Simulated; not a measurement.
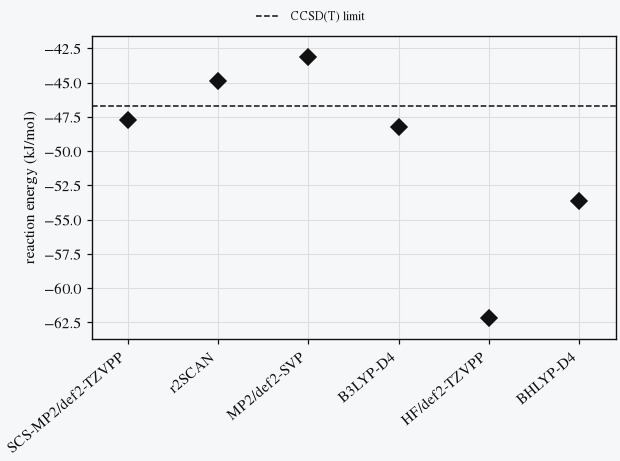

Electronic reaction energy of CH₅AlClN (C[NH][AlH][Cl]) + BH₃SO (OBS) → AlBH₃SOCl (SB[O][AlH][Cl]) + CH₅N (CN) (SMILES in brackets) at several levels (functionals in def2-TZVPP unless a basis is named), isolated molecules at PBE0-D4 triple-zeta geometries, minima by their frequencies, no zero-point or thermal terms. The line is frozen-core CCSD(T) at the basis limit (MP2 extrapolated from triple and quadruple zeta, plus CCSD(T) less MP2 in a smaller set). No dispersion term is added to r2SCAN. The distance of SCS-MP2/def2-TZVPP and MP2/def2-SVP to the limit includes basis error.

Which level comes closest to the line (CCSD(T) limit), and which misses most?

Answer. Closest SCS-MP2/def2-TZVPP (−47.7 kJ/mol), against −46.7 kJ/mol; farthest HF/def2-TZVPP (−62.2 kJ/mol).

What range do the values span, the line included?

Answer. From −62.2 kJ/mol (HF/def2-TZVPP) to −43.1 kJ/mol (MP2/def2-SVP).

Caveats: one conformer of each flexible molecule.
